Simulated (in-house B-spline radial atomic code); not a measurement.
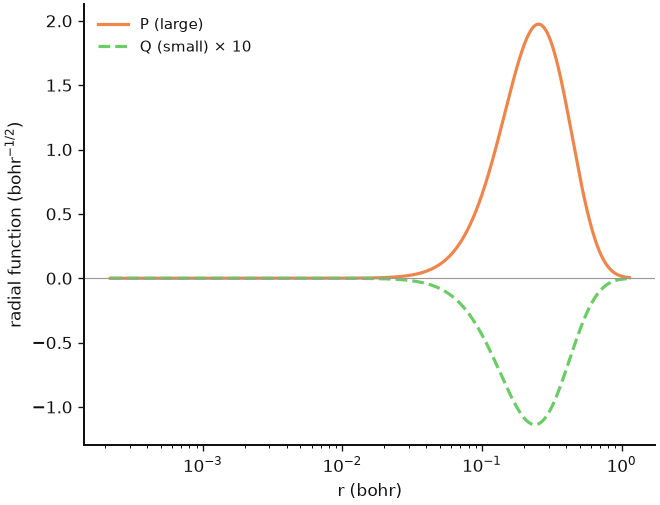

System: U⁴⁴⁺ (Z = 92, 48 electrons), configuration [He] 2s1 2p6 3s2 3p6 3d9 4s2 4p6 4d10 4f4 (3d3/2: 4, 3d5/2: 5, 4f5/2: 1.7143, 4f7/2: 2.2857). Computed with an in-house B-spline radial code: Dirac-Hartree-Fock, average of configuration, Fermi nucleus, basis-set limit.

```
Z = 92
electrons = 48.0
configuration = 1s2 2s1 2p6 3s2 3p6 3d-4 3d+5 4s2 4p6 4d10 4f4
hamiltonian = dirac
method = hf
spin_polarised = False
nucleus = fermi
rms_radius = 5.8571
mass_number = 238
atomic_mass = 238.050786936
speed_of_light = 137.035999084
```

The plot shows the large and small radial components of the 4f7/2 spinor.

> Read the plot.

The spinor has κ = −4: the large component has l = 3 and 0 radial nodes, the small one has l = 4. The small component carries 0.32 % of the norm; ⟨r⟩ = 0.297 bohr and the eigenvalue is −2152 eV.

The calculation behind this took 0.79 s of wall time on one thread (processor not recorded).
